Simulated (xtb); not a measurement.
**[SiBr3]− (SMILES Br[Si-](Br)Br) at GFN1-xTB**

What is the vertical singlet–triplet gap of [SiBr3]− at GFN1-xTB? 

Program for the calculation: xtb 6.7.1.

3 further runs of the same task are left out: 3 set aside as unsound or not needed.

## 1. The molecule

The species is [SiBr3]− (4 atoms), meant as a singlet with charge -1. SMILES: `Br[Si-](Br)Br`. The coordinates come from a GFN2-xTB relaxation.

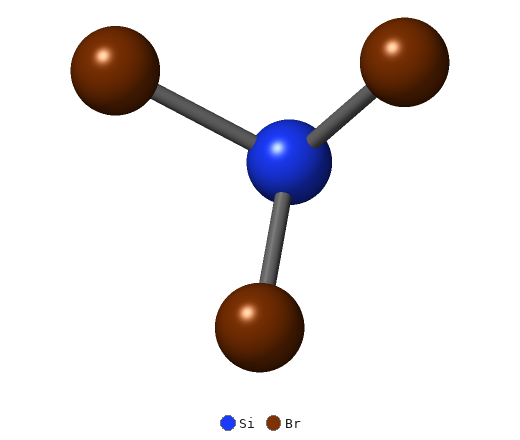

Viewed from a chosen angle; silicon blue, bromine brown.

## 2. Energy and forces at GFN1-xTB

The input, in.coord:

```
$coord angs
    -0.0043200     0.0058700     0.8671600  Si
     2.0818900    -0.0340800    -0.2762700  Br
    -1.0142300     1.8140000    -0.3041500  Br
    -1.0633400    -1.7857900    -0.2867400  Br
$end
```

Run with:

```console
$ xtb in.coord --chrg -1 --grad --gfn 1 | tee out.txt
```

Standard output:

```text
* xtb version 6.7.1
[...]
          :  # basis functions                  40          :
[...]
          :  # electrons                        26          :
[...]
          :  Hamiltonian                  GFN1-xTB          :
[...]
          :  net charge                         -1          :
          :  unpaired electrons                  0          :
[...]
   *** convergence criteria satisfied after 12 iterations ***
[...]
         ::                     SUMMARY                     ::
         :::::::::::::::::::::::::::::::::::::::::::::::::::::
         :: total energy             -13.813389867336 Eh    ::
         :: gradient norm              0.035699621092 Eh/a0 ::
         :: HOMO-LUMO gap              3.584871128096 eV    ::
         ::.................................................::
         :: SCC energy               -13.829325269861 Eh    ::
         :: -> electrostatic           0.128398228788 Eh    ::
         :: repulsion energy           0.018423689839 Eh    ::
         :: dispersion energy         -0.002488287315 Eh    ::
         :: halogen bond corr.         0.000000000000 Eh    ::
         :: add. restraining           0.000000000000 Eh    ::
         :: total charge              -1.000000000000 e     ::
         :::::::::::::::::::::::::::::::::::::::::::::::::::::
[...]
        13        2.0000           -0.1466995              -3.9919 (HOMO)
        14                         -0.0149580              -0.4070 (LUMO)
[...]
     #   Z sym  total        # sym  WBO       # sym  WBO       # sym  WBO
 ---------------------------------------------------------------------------
     1  14 Si   3.731 --     3 Br   1.244     2 Br   1.244     4 Br   1.243
     2  35 Br   1.296 --     1 Si   1.244
     3  35 Br   1.296 --     1 Si   1.244
     4  35 Br   1.295 --     1 Si   1.243
 ---------------------------------------------------------------------------
[...]
          | TOTAL ENERGY              -13.813389867336 Eh   |
          | GRADIENT NORM               0.035699621092 Eh/α |
          | HOMO-LUMO GAP               3.584871128096 eV   |
           -------------------------------------------------
[...]
```

Standard error:

```text
normal termination of xtb
```

It took 0.034 s on 1 thread of Intel Xeon Platinum 8488C (Sapphire Rapids), shared host.

## 3. The triplet, same level

The input, struc.tmol:

```
$coord
     -0.008163616858      0.011092692352      1.638694906230  si
      3.934201921597     -0.064401866327     -0.522074636450  br
     -1.916616927379      3.427963190071     -0.574760200805  br
     -2.009421377360     -3.374654016095     -0.541860068975  br
$end
```

Run with:

```console
$ xtb --grad --chrg -1 --uhf 2 --gfn 1 --parallel 1 -- struc.tmol > struc.out 2> xtb.err
```

Standard output:

```text
* xtb version 6.7.1
[...]
          :  # basis functions                  40          :
[...]
          :  # electrons                        26          :
[...]
          :  Hamiltonian                  GFN1-xTB          :
[...]
          :  net charge                         -1          :
          :  unpaired electrons                  2          :
[...]
   *** convergence criteria satisfied after 14 iterations ***
[...]
         ::                     SUMMARY                     ::
         :::::::::::::::::::::::::::::::::::::::::::::::::::::
         :: total energy             -13.682695434470 Eh    ::
         :: gradient norm              0.016047150257 Eh/a0 ::
         :: HOMO-LUMO gap              0.005611305857 eV    ::
         ::.................................................::
         :: SCC energy               -13.698630836994 Eh    ::
         :: -> electrostatic           0.117963065176 Eh    ::
         :: repulsion energy           0.018423689838 Eh    ::
         :: dispersion energy         -0.002488287315 Eh    ::
         :: halogen bond corr.         0.000000000000 Eh    ::
         :: add. restraining           0.000000000000 Eh    ::
         :: total charge              -0.999999999997 e     ::
         :::::::::::::::::::::::::::::::::::::::::::::::::::::
[...]
        14        0.5271           -0.0273866              -0.7452 (HOMO)
        15        0.4729           -0.0271804              -0.7396 (LUMO)
[...]
     #   Z sym  total        # sym  WBO       # sym  WBO       # sym  WBO
 ---------------------------------------------------------------------------
     1  14 si   3.674 --     3 br   1.225     2 br   1.225     4 br   1.225
     2  35 br   1.333 --     1 si   1.225
     3  35 br   1.333 --     1 si   1.225
     4  35 br   1.334 --     1 si   1.225
 ---------------------------------------------------------------------------
[...]
          | TOTAL ENERGY              -13.682695434470 Eh   |
          | GRADIENT NORM               0.016047150257 Eh/α |
          | HOMO-LUMO GAP               0.005611305857 eV   |
           -------------------------------------------------
[...]
```

Standard error:

```text
normal termination of xtb
```

It took 0.034 s on 1 thread of Intel Xeon Platinum 8488C (Sapphire Rapids), shared host.

## 4. What came out

Level: GFN1-xTB.

| quantity | value |
| --- | --- |
| singlet: total energy | -13.81339 Eh |
| singlet: HOMO energy | -3.99 eV |
| singlet: LUMO energy | -0.41 eV |
| singlet: HOMO–LUMO gap | 3.58 eV |
| singlet: dispersion energy | -6.53 kJ/mol |
| singlet: largest force on an atom | 1.391 eV/Å |
| triplet: total energy | -13.68270 Eh |
| triplet: HOMO energy (partly filled) | -0.75 eV |
| triplet: LUMO energy | -0.74 eV |
| triplet: dispersion energy | -6.53 kJ/mol |
| triplet: largest force on an atom | 0.708 eV/Å |
| vertical energy of the triplet above the singlet | 3.556 eV |

The method runs without spin polarisation, so open shells lack the exchange term that lowers high spin: such gaps come out too high and can have the wrong sign. The largest force (singlet) is 1.39 eV/Å: the shape isn't a stationary point for this species at this level. At this shape the triplet lies 3.56 eV (343 kJ/mol) above the singlet. For an anion a state so high probably lies above electron detachment. Mulliken charges (singlet) run from -0.37 on Si1 to -0.21 on Br3.
